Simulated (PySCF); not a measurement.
# CH10FNSi3: what the fields show

```xyz
16

C     2.2565   -0.4930    0.5425
Si    0.9286    0.0320   -0.6938
F     1.2987    1.5259   -1.1873
N    -0.6474    0.1129    0.0227
Si   -1.3147   -1.3176    0.7640
Si   -1.4725    1.6553    0.1012
H     2.0521   -1.4805    0.9434
H     2.3069    0.2003    1.3786
H     3.2366   -0.5179    0.0759
H     0.8983   -0.7369   -1.9314
H    -0.6187   -2.4686    0.1863
H    -1.0972   -1.2720    2.2147
H    -2.7422   -1.3674    0.4550
H    -2.7902    1.3886    0.6757
H    -1.5845    2.1824   -1.2571
H    -0.7180    2.5655    0.9658
```

Geometry: GFN2-xTB.

Level of theory: PBE0/pcSseg-1, SCF density, gas phase, non-relativistic (PySCF).

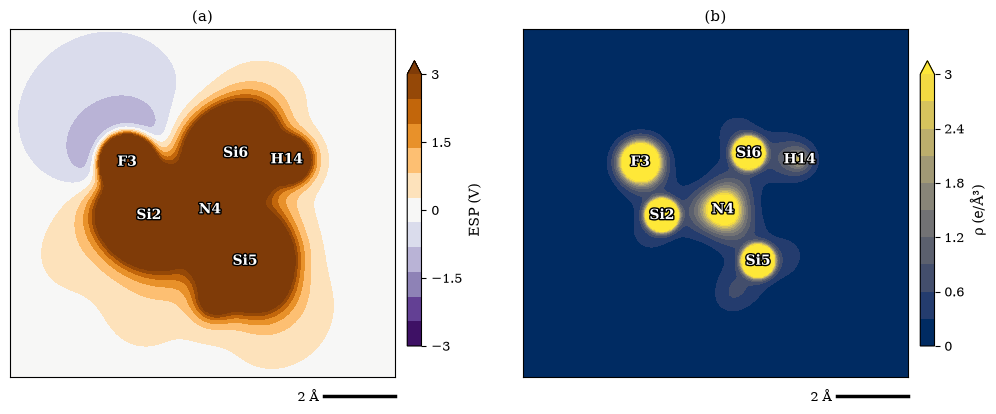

Figure 1. (a) molecular electrostatic potential; (b) total electron density on the plane of atoms Si2, N4 and Si5.

> What do the fields say about this system?

- The plane passes through Si, F, N and H nuclei.
- Si–F (1.62 Å): ρ is about 1.1 e/Å³ halfway.
- Si–N (1.73 Å): the density is about 1.1 e/Å³ at the midpoint.
- Si–H (1.46 Å): ρ is about 0.81 e/Å³ halfway.
- In this plane, outside the dense part of the molecule, the potential is most negative (−1.2 V) near F3.

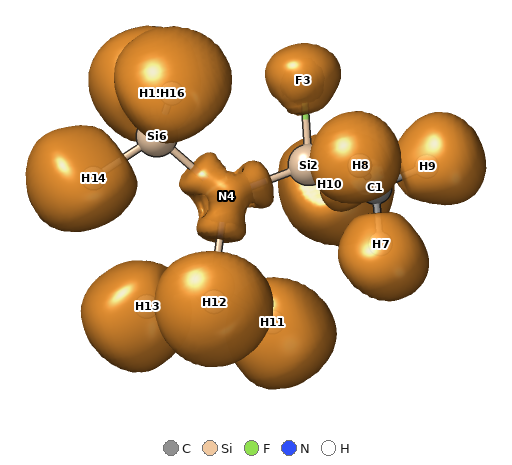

Figure 2. Isosurface of the ELF at 0.8 (orange), seen across its widest extent. Core shells and regions of very low density are left out.

> Describe the localisation domains.

At this value the surface marks out one region between bonded C–Si atoms (shared pairs), ten regions around hydrogen nuclei, one region on N in which the atom's valence shell and bonds are merged and one region wrapped around F (its lone pairs, merged into a ring or cap). Along the contacts the grid gives the following. Si–F (1.62 Å): the ELF peaks at about 0.85 in the valence shell of F, 0.6 Å from its nucleus, and is about 0.50 at the midpoint. Si–N (1.73 Å): the ELF peaks at about 0.90 between the atoms; a shared but strongly polarised pair.

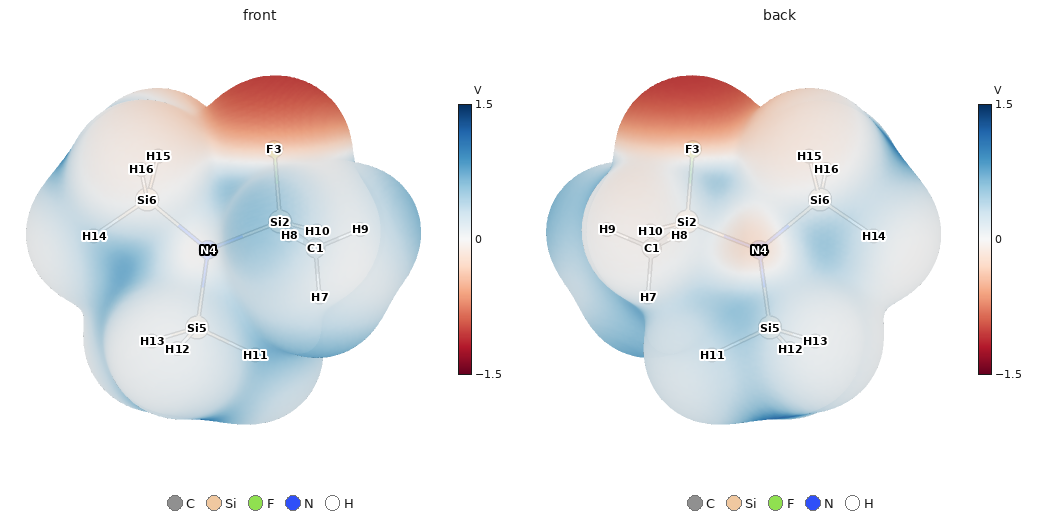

Figure 3. The electrostatic potential painted on the density surface at 0.001 e/bohr³, seen from the front and from behind; the colour scale runs from red (negative) to blue (positive).

> Describe the electrostatic potential map.

The most negative region (about −1.0 V, or −23 kcal/mol for a unit charge) lies over F3, the most positive (about +1.0 V, or +23 kcal/mol for a unit charge) over Si5 and Si6.

> What dipole moment does the calculation give?

Its dipole moment is 1.68 D.

Cost: the PBE0/pcSseg-1 NMR shielding run behind this (16 atoms in its input) took 53 s of wall time on one thread of Arm Neoverse N1, with a peak memory of 0.81 GiB. The host was shared with other jobs.
